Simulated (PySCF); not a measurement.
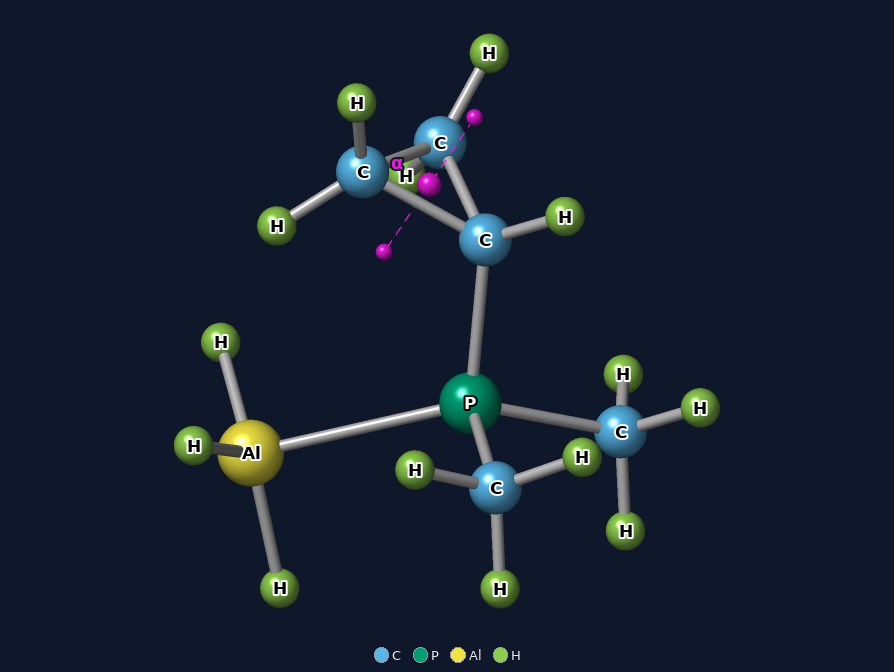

The small points mark where nucleus-independent chemical shifts (NICS) were computed: at the centre of each lettered ring and 1 Å above and below it. The geometry was computed by an optimisation with GFN2-xTB. No frequency run is at hand to confirm it as a minimum. Level of theory: GIAO PBE0/pcSseg-1 NMR shielding, non-relativistic, gas phase (PySCF 2.14.0).

Give NICS(0), NICS(1) and the out-of-plane component NICS(1)zz for each ring (means of the two sides).

```
ring  members  NICS(0)  NICS(1)  NICS(1)zz
   α       C3    −45.0     −9.1      −25.0
```

Values in ppm.

The geometry is semi-empirical. Around Al, P such bond lengths and angles can be off by a tenth of an ångström or more and by several degrees, and values that hang on the shape move with them.

Time and hardware: the PBE0/pcSseg-1 NMR shielding run behind this (21 atoms in its input) needed 47 s on one thread of Arm Neoverse V1, with a peak memory of 0.93 GiB. The host was shared with other jobs.
